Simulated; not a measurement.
## CF2 (SMILES F[C]F): the energy, rung by rung

CF2 has 3 atoms, charge 0, and is taken as a singlet. SMILES: `F[C]F`. Geometry: optimised at PBE0/def2-SVP.

```xyz
3

F     0.3157    0.9686    0.2810
C     0.3808   -0.3173    0.1745
F    -0.6965   -0.6514   -0.4554
```

Each level gives the adiabatic ionisation energy (to the doublet cation, shapes relaxed at PBE0/def2-SVP, no zero-point term) (eV). The values are calculated.

```tsv
level	kind	program	value (eV)	less CCSD(T)/def2-TZVPP	CPU time (all runs)
HF/def2-TZVPP	Hartree–Fock	unnamed code	10.19	-1.05	1.1 s
SVWN5/def2-TZVPP	LDA	unnamed code	11.16	-0.08	1.6 s
BLYP/def2-TZVPP	GGA	unnamed code	11.08	-0.16	2.5 s
r2SCAN/def2-TZVPP	meta-GGA	unnamed code	10.95	-0.29	4.5 s
wB97M-V/def2-TZVPP	range-separated hybrid	unnamed code	11.32	+0.08	7.5 s
B2PLYP/def2-TZVPP	double hybrid	unnamed code	11.16	-0.08	4.6 s
RPA@PBE/def2-TZVPP	RPA	unnamed code	11.51	+0.27	4.3 s
CCSD(T)/def2-TZVPP	coupled cluster or CI	unnamed code	11.24	0.00	11 s
```

CCSD(T)/def2-TZVPP is the highest level here, not the true value. The values span 10.19 to 11.51 eV. Times are those of the runs behind each value, whatever else they computed, on shared processors: orders of magnitude only.

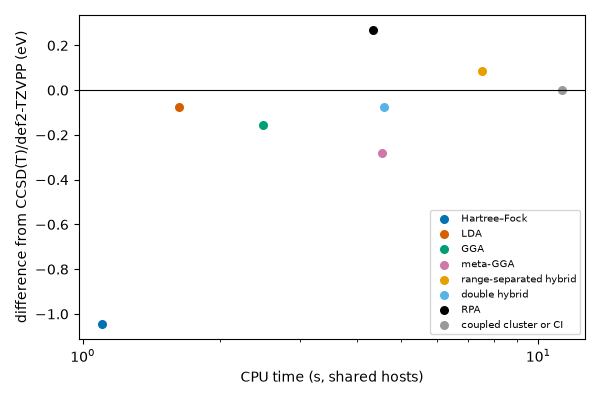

Difference from CCSD(T)/def2-TZVPP against processor time, one point a level.

Hardware for the timed run behind this: one thread of Intel Xeon Platinum 8259CL (Skylake/Cascade Lake). The host was shared, and the program was a development build.
